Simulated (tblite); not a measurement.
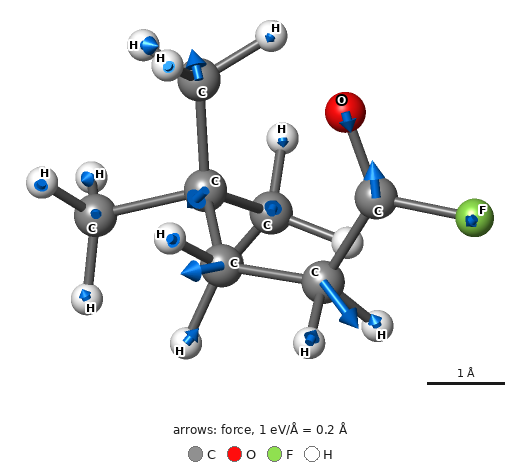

Starting geometry of C7H13FO with the computed forces as blue arrows. The picture is a ball-and-stick view, seen from a free direction.

These are results of GFN2-xTB geometry optimisation, gas phase (tblite 0.8.0), not measurements. 

> Is this structure relaxed? If not, where do the atoms go?

It isn't relaxed: the largest force vector, on a C atom, is 4.03 eV/Å. The final displacements have little in common with the starting forces (cosine between the two patterns 0.16). After 126 geometry steps the energy has fallen by 26.9 kcal/mol. The largest move after the best rigid fit is that of the O atom, 1.19 Å. Largest moves by element: O 1.19 Å, F 0.92 Å, H 0.88 Å, C 0.46 Å. Near-neighbour distances that change, for instance: C–C 1.462 → 1.532 Å, C–C 1.478 → 1.540 Å, C–H 1.155 → 1.095 Å, C–H 1.137 → 1.092 Å. Among the angles between lasting bonds that change: C–C–C 120.3° → 112.2°, H–C–H 100.3° → 107.5°, C–C–C 102.1° → 108.8°. Among other motions, groups turn about C–C by about 40°, C–C by about 25°, C–C by about 20°.

The GFN2-xTB geometry optimisation behind this (22 atoms in its input) needed 0.75 s (wall time) on one thread of Arm Neoverse V2, with a peak memory of 0.18 GiB. The host was shared with other jobs, which can slow a run.
